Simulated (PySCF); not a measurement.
C2H8N2Si2

```xyz
14

N    -1.2305    1.6992   -1.8495
C    -1.4042    0.6728   -1.3389
C    -1.5497   -0.5849   -0.6401
Si   -0.8026   -0.4725    1.1272
Si    1.4722    0.1110    0.8944
N     1.7317    0.4002   -0.7952
H    -2.6126   -0.8701   -0.5889
H    -1.0072   -1.3670   -1.1951
H    -1.6024    0.5218    1.9050
H    -0.9856   -1.8177    1.7571
H     1.7971    1.2259    1.8482
H     2.3240   -1.0544    1.2864
H     1.1782    1.1106   -1.2669
H     2.6836    0.3988   -1.1471
```

Geometry: PBE0-D3(BJ)/def2-SVP.

These are results of PBE0/pcSseg-1, SCF density, gas phase, non-relativistic (PySCF 2.14.0), not measurements.

What can the converged electron density and electron localisation function tell about the bonding?

Si–N (1.73 Å): ρ is about 1.1 e/Å³ halfway; the ELF peaks at about 0.90 between the atoms; a polar covalent bond.
C–Si (1.92 Å): the density is about 0.86 e/Å³ at the midpoint; the ELF peaks at about 0.95 between the atoms; localised, covalent bonding.
Si–Si (2.36 Å): ρ at the midpoint is about 0.65 e/Å³; the ELF peaks at about 1 between the atoms: a shared electron pair.
N–H (1.01 Å): ρ at the midpoint is about 2.8 e/Å³; the ELF climbs to about 1 towards the hydrogen, as it does in any bond to H: a covalent bond by its length.

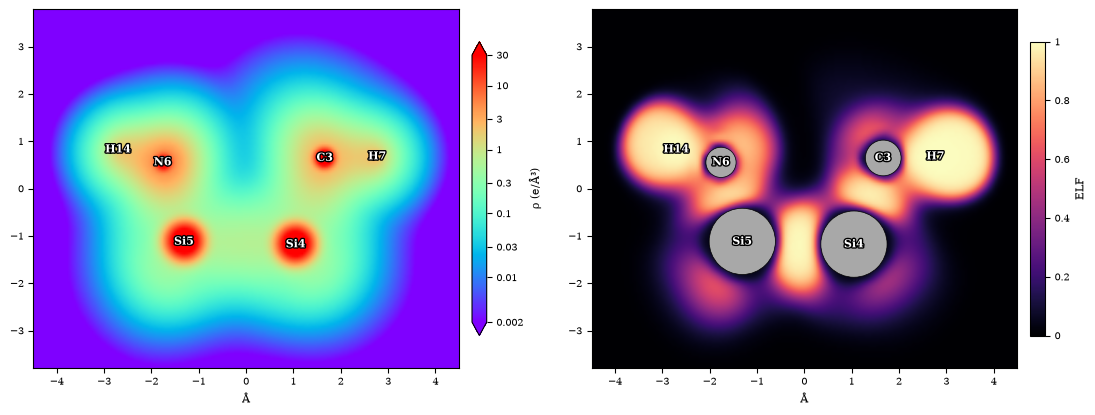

Computed electron density and electron localisation function on the plane of atoms Si4, C3 and H7, in this order. Grey discs cover the atomic cores in the ELF map. 

The PBE0/pcSseg-1 NMR shielding run behind this (14 atoms in its input) needed 23 s (wall time) on one thread of Arm Neoverse V1, with a peak memory of 0.93 GiB. The host was shared, so the time is rough.
